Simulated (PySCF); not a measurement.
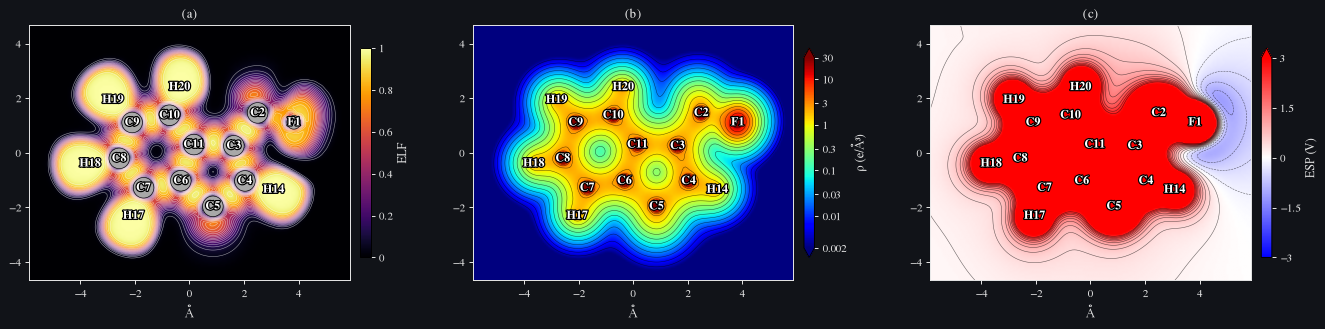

The picture shows: C$_{10}$H$_{9}$F (SMILES FCC1=CCc2ccccc21). (a) electron localisation function; (b) electron density; (c) molecular electrostatic potential on the plane of atoms C8, C7 and H17. Grey discs cover the atomic cores in the ELF map.

Geometry: PBE0-D3(BJ)/def2-SVP.

Method: PBE0/pcSseg-1, SCF density, gas phase, non-relativistic (PySCF 2.14.0).

```xyz
20

F    -3.6703    0.7719   -0.4553
C    -2.4804    1.4417   -0.5492
C    -1.3280    0.5019   -0.5172
C    -1.3895   -0.8427   -0.4245
C    -0.0147   -1.4402   -0.4249
C     0.8788   -0.2377   -0.5311
C     2.2620   -0.1369   -0.5763
C     2.8453    1.1304   -0.6774
C     2.0510    2.2777   -0.7325
C     0.6587    2.1840   -0.6871
C     0.0761    0.9200   -0.5861
H    -2.4107    2.1637    0.2856
H    -2.4732    2.0251   -1.4888
H    -2.3122   -1.4189   -0.3582
H     0.1843   -2.0242    0.4920
H     0.1316   -2.1393   -1.2683
H     2.8900   -1.0308   -0.5337
H     3.9333    1.2243   -0.7140
H     2.5251    3.2590   -0.8117
H     0.0459    3.0880   -0.7302
```

**What does the map show?**

The plane passes through F, C and H nuclei. C–C (1.35 Å): ρ at the midpoint is about 2.2 e/Å³; the ELF peaks at about 0.95 between the atoms: localised, covalent bonding. C–F (1.37 Å): the density is about 2.1 e/Å³ at the midpoint, with its minimum of 1.7 e/Å³ about 0.5 Å from C; the ELF peaks at about 0.85 between the atoms: a shared but strongly polarised pair. C–H (1.09 Å): the density is about 2 e/Å³ at the midpoint; the ELF climbs to about 1 towards the hydrogen, as it does in any bond to H; a covalent bond by its length. C–C (1.40 Å): ρ is about 2 e/Å³ halfway; the ELF peaks at about 0.95 between the atoms; localised, covalent bonding. C–C (1.47 Å): the density is about 1.8 e/Å³ at the midpoint; the ELF peaks at about 0.95 between the atoms, as expected for localised, covalent bonding. The ELF also peaks beside F1, away from the bonds: lone-pair regions. Outside the dense part of the molecule the potential is most negative (−1.1 V) near F1.

Time and hardware: the PBE0/pcSseg-1 NMR shielding run behind this (20 atoms in its input) needed 62 s (wall time) on one thread of Arm Neoverse V2, with a peak memory of 1.2 GiB. The host was shared, so the time is rough.
